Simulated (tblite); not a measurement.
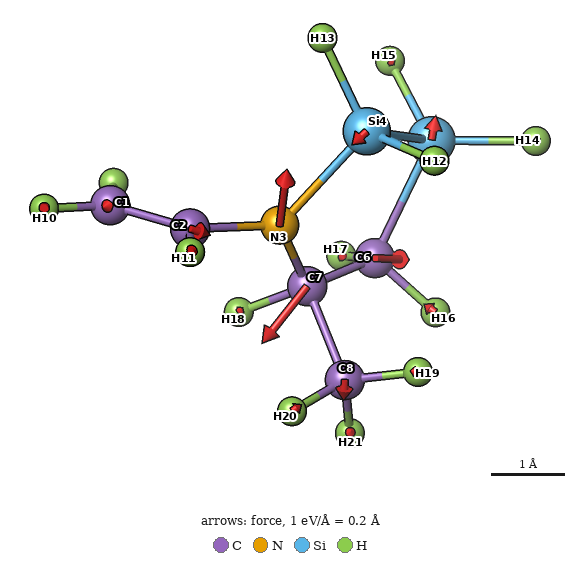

Starting geometry of C$_{5}$H$_{13}$NSi$_{2}$ with the computed forces as red arrows. Style: ball-and-stick. Shown at a tilt.

Level of theory: GFN2-xTB geometry optimisation, gas phase in tblite 0.8.0. 

**Is this structure relaxed? If not, where do the atoms go?**

It isn't relaxed: the largest force vector, on a C atom, is 5.22 eV/Å. The final displacements have little in common with the starting forces (cosine between the two patterns 0.06). The largest move after the best rigid fit is that of an H atom, 2.24 Å. By element the largest moves are H 2.24 Å, C 0.98 Å, Si 0.56 Å, N 0.38 Å. Near-neighbour distances that change, for instance: C–C 1.425 → 1.532 Å, C–N 1.378 → 1.457 Å, C–Si 1.841 → 1.911 Å, C–N 1.445 → 1.377 Å. Among the angles between lasting bonds that change: Si–Si–H 107.6° → 119.4°, N–C–C 122.1° → 110.6°, C–C–N 118.2° → 129.1°. Among other motions, torsion angles change about C–N by about 80°, C–Si by about 40°, C–C by about 40°. After 141 geometry steps the energy has fallen by 145.0 kJ/mol. Cost: 2.1 s on 1 thread of Arm Neoverse N1, on a shared host.
